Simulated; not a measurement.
# H9N2PSi: search for a transition state

Is there a first-order saddle for this four-centre ligand exchange, which should form Si1–P7, N2–H6 and break Si1–N2, H6–P7, and which two structures does it connect?

Computed with an electronic-structure code, Gaussian basis. Level: PBE0-D4, def2-SVP first, then def2-TZVP.

152 further runs of the same task are left out: 152 set aside as unsound or not needed.

### Step 1. The system as given

The guess: 13 atoms, charge 0, spin multiplicity 1.

Atoms are counted from 1 here; the program's logs count them from 0.

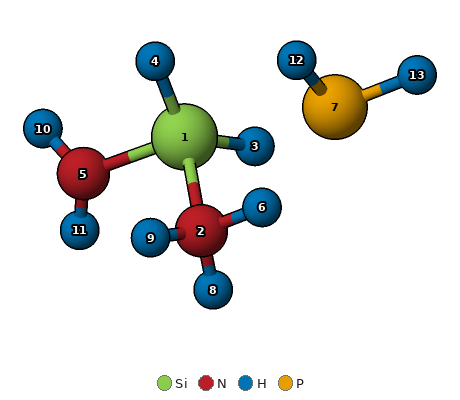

The starting geometry (silicon green, nitrogen red, hydrogen blue, phosphorus amber); atoms are numbered from 1 in the order of the file.

As a file:

```
Si   -0.2975    0.5535    0.5348
N     0.5688   -1.0298    0.0824
H    -1.7015    0.1892    0.6276
H     0.3678    1.6354   -0.1598
N     0.4206    0.7156    2.1151
H     0.2307   -1.1308   -0.9689
P    -0.7891   -0.1514   -2.1980
H     0.2743   -1.8372    0.6191
H     1.5779   -0.9479    0.1306
H     0.4504    1.6322    2.5291
H     0.2285    0.0402    2.8399
H     0.2096    0.5436   -2.8200
H    -1.5404   -0.2125   -3.3319
```

Distances that are to change: Si1–P7 2.86 Å, N2–H6 1.11 Å, Si1–N2 1.86 Å, H6–P7 1.87 Å.

### Step 2. Relaxing the guess with the reacting distances held

hold/in.yaml

```yaml
crystal:
  periodic: [false, false, false]
  atoms:
    - {symbol: Si, position_ang: [-0.297500, 0.553500, 0.534800]}
    - {symbol: N, position_ang: [0.568800, -1.029800, 0.082400]}
    - {symbol: H, position_ang: [-1.701500, 0.189200, 0.627600]}
    - {symbol: H, position_ang: [0.367800, 1.635400, -0.159800]}
    - {symbol: N, position_ang: [0.420600, 0.715600, 2.115100]}
    - {symbol: H, position_ang: [0.230700, -1.130800, -0.968900]}
    - {symbol: P, position_ang: [-0.789100, -0.151400, -2.198000]}
    - {symbol: H, position_ang: [0.274300, -1.837200, 0.619100]}
    - {symbol: H, position_ang: [1.577900, -0.947900, 0.130600]}
    - {symbol: H, position_ang: [0.450400, 1.632200, 2.529100]}
    - {symbol: H, position_ang: [0.228500, 0.040200, 2.839900]}
    - {symbol: H, position_ang: [0.209600, 0.543600, -2.820000]}
    - {symbol: H, position_ang: [-1.540400, -0.212500, -3.331900]}
basis:
  gaussian: {orbitals: def2-SVP}
hamiltonian: {xc: pbe0, dispersion: d4}
relax: {f_tol: 0.04, max_steps: 150, escape_saddle: false, constraints: [{distance: [0, 6]}, {distance: [1, 5]}, {distance: [0, 1]}, {distance: [5, 6]}]}
```

The run is started by

```bash
$ dft run in.yaml --threads 8 --pin off --events-out ev --progress --plain --max-ram 19148MiB
```

The runs that follow: A starting Hessian; Saddle search in the small basis; Saddle search in triple zeta; Checking the order of the point; Relaxing after a step of 0.30 Å one way along the mode; Relaxing after a step of 0.30 Å the other way along the mode.

Q: Predict the outcome of this session. Wanted: imaginary mode; barrier from the start side; barrier from the end side; energy of the step; pairs that change; zero-point energy at the saddle.

The runs gave:

| quantity | value |
| --- | --- |
| imaginary mode | 302i cm⁻¹ |
| barrier from the start side | 37.4 kcal/mol |
| barrier from the end side | 31.8 kcal/mol |
| energy of the step | +5.6 kcal/mol |
| pairs that change | Si1–P7 formed, N2–H6 formed, Si1–N2 broken, H6–P7 broken |
| zero-point energy at the saddle | 2.607 eV |

One imaginary mode, 302i cm⁻¹, makes this a first-order saddle. It joins the planned start and end. At PBE0-D4/def2-TZVP the electronic barrier is 37.4 kcal/mol, about 63 kT at 298 K, and the step runs 5.6 kcal/mol uphill. A step off the saddle overshot and began above it in energy, so the link to its end is likely but not proven. Lower complexes than these ends may exist.

Run times: 160 of the runs behind this (inputs of 4 to 13 atoms) needed 0.1 to 89 s of wall time each (median 1.5 s), on 8 threads of Arm Neoverse V2. Of these: PBE0-D4/def2-SVP (5 runs, 13 atoms), 0.5 to 41 s each; PBE0-D4/def2-TZVP relaxation (4 runs, 4 to 9 atoms), 0.55 to 8 s each; PBE0-D4/def2-TZVP vibrational analysis (7 runs, 4 to 13 atoms), 1.6 to 82 s each; PBE0-D4/def2-TZVP (2 runs, 13 atoms), 47 to 70 s each. Each time covers all that its run computed. The hosts were shared with other jobs. The program was a development build.
